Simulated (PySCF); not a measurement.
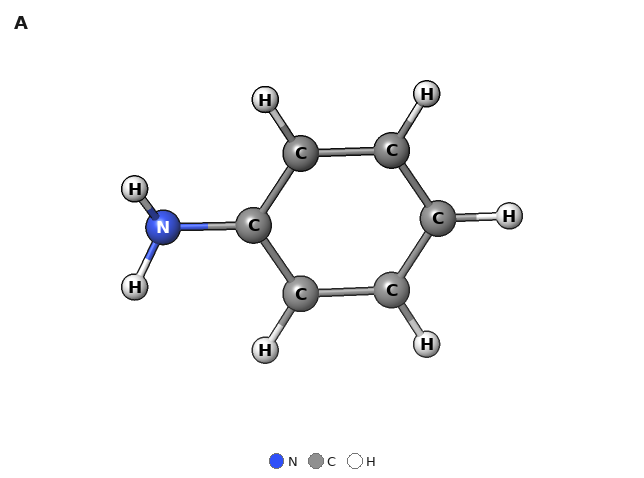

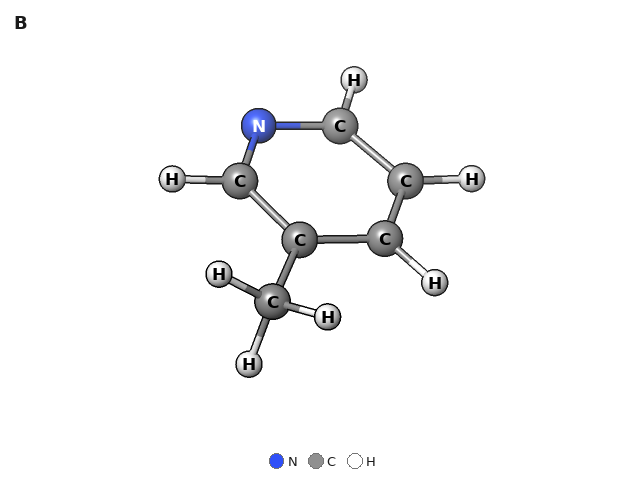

2 stationary structures of one formula. Geometries: PBE0-D3(BJ)/def2-SVP. Electronic energies: PBE0-D3(BJ)/def2-SVP (PySCF 2.14.0), without zero-point energy. No frequency run is at hand to confirm each as a minimum.

Are they conformers, stereoisomers or constitutional isomers?

Answer. They are constitutional isomers of C6H7N: A `Nc1ccccc1`, B `Cc1cccnc1`.

Rank them by energy, lowest first.

Answer. A is lowest; B lies 0.245 eV above it.

Time and hardware: of two timed runs behind this (PBE0-D3(BJ)/def2-SVP geometry optimisation; inputs of 14 atoms), the shorter took 21 s of wall time and the longer 50 s, on one thread (processor not recorded).
